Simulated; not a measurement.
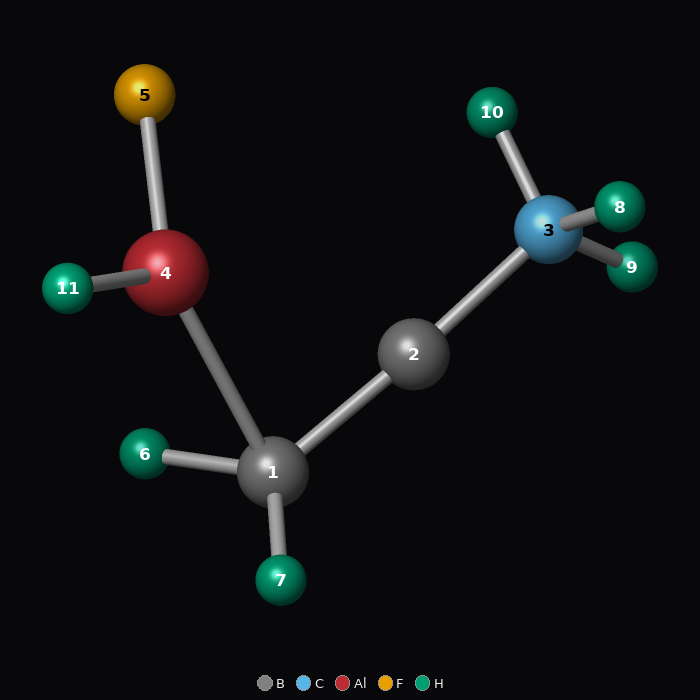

The atoms are numbered. The geometry was computed by an optimisation with PBE0-D4/def2-TZVP.

Which atoms are bonded, and how long are the bonds?

| bond | length (Å) |
| --- | --- |
| B1–B2 | 1.532 |
| B1–Al4 | 2.111 |
| B1–H6 | 1.225 |
| B1–H7 | 1.199 |
| B2–C3 | 1.522 |
| C3–H8 | 1.096 |
| C3–H9 | 1.092 |
| C3–H10 | 1.097 |
| Al4–F5 | 1.663 |
| Al4–H11 | 1.581 |

The PBE0-D4/def2-TZVP relaxation behind this (11 atoms in its input) took 42 s of wall time on 4 threads (processor not recorded). The program was a development build.
